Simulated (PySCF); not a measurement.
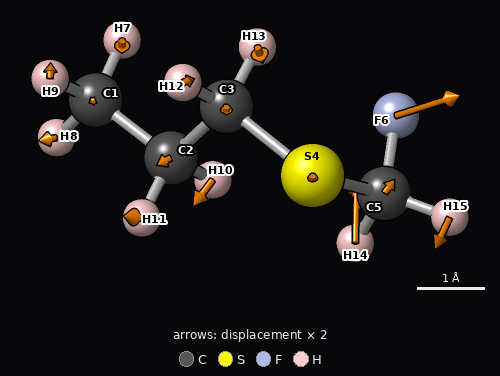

This is a relaxation of C$_{4}$H$_{9}$FS. The starting structure is drawn; orange arrows show the displacements, magnified 2 times. The two geometries are superimposed by the best rigid fit.

Style: ball-and-stick. Shown from a free direction.

The start comes from MMFF94s.

Level of theory: PBE0-D3(BJ)/def2-SVP geometry optimisation, gas phase in PySCF. 

What happened in the run?

The energy falls by 9.64 kJ/mol in 7 geometry steps. Largest force component: 0.74 eV/Å at the start, 0.016 eV/Å at the end. F6 moves most after the best rigid fit: 0.65 Å. Largest moves by element: F 0.65 Å, H 0.54 Å, C 0.14 Å, S 0.08 Å. Some distances before and after: S4–C5 1.806 → 1.792 Å, C5–F6 1.358 → 1.368 Å, C2–H10 1.095 → 1.104 Å, C1–H7 1.095 → 1.102 Å. Bond angles that change, for instance: S4–C5–H15 109.8° → 106.4°, C2–C3–S4 112.5° → 114.9°, S4–C5–F6 110.2° → 112.6°. Among other motions, groups turn about S4–C5 by about 25°.

Timing: the PBE0-D3(BJ)/def2-SVP geometry optimisation behind this (15 atoms in its input) took 61 s of wall time on one thread (processor not recorded).
